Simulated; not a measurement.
```sh
dft run in.yaml --threads 2 --pin off --events-out ev --progress --plain --max-ram 32768MiB --backend cuda --devices 0, --max-vram 18GiB
```

```yaml
crystal:
  periodic: [false, false, false]
  atoms:
    - {symbol: O, position_ang: [2.395061, -0.388263, 1.043246]}
    - {symbol: C, position_ang: [1.208623, -0.321072, 1.240722]}
    - {symbol: O, position_ang: [0.649253, -0.481915, 2.448976]}
    - {symbol: C, position_ang: [0.234563, -0.056533, 0.190745]}
    - {symbol: C, position_ang: [0.425827, 0.157068, -1.139943]}
    - {symbol: C, position_ang: [-0.861250, 0.362607, -1.694344]}
    - {symbol: C, position_ang: [-1.732483, 0.257695, -0.656418]}
    - {symbol: O, position_ang: [-1.085794, 0.004360, 0.490578]}
    - {symbol: H, position_ang: [1.379406, -0.649786, 3.060530]}
    - {symbol: H, position_ang: [1.380667, 0.161959, -1.639841]}
    - {symbol: H, position_ang: [-1.111705, 0.561728, -2.723653]}
    - {symbol: H, position_ang: [-2.805170, 0.337153, -0.586800]}
basis:
  gaussian: {orbitals: def2-TZVPP}
hamiltonian: {xc: {name: LC-wPBE}}
output: {orbitals: {seedname: orbitals}}
```

Describe the molecule in this file.

It has 12 atoms: 5 carbon, 4 hydrogen and 3 oxygen (C₅H₄O₃). Its SMILES string is `O=C(O)c1ccco1`. Independent rings (smallest set): 1 of 5 members, 1 of them aromatic. Among its groups: carboxylic acid. The point group is Cs. All atoms lie on one plane. Coordination: 5 C trigonal planar; 2 O bent.

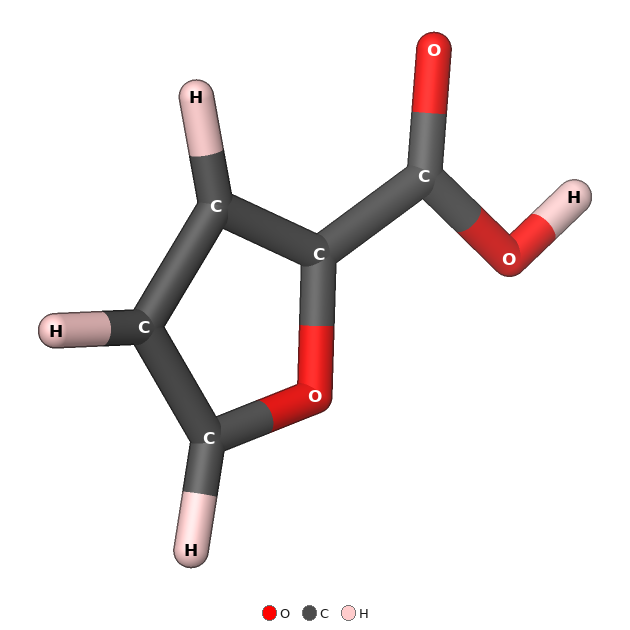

Timing: the LC-wPBE/def2-TZVPP single point behind this (12 atoms in its input) needed 10 s of wall time on one NVIDIA H100 GPU, with 2 threads of AMD EPYC 7R13. The host and GPU were shared, so the time is rough. The program was a development build.
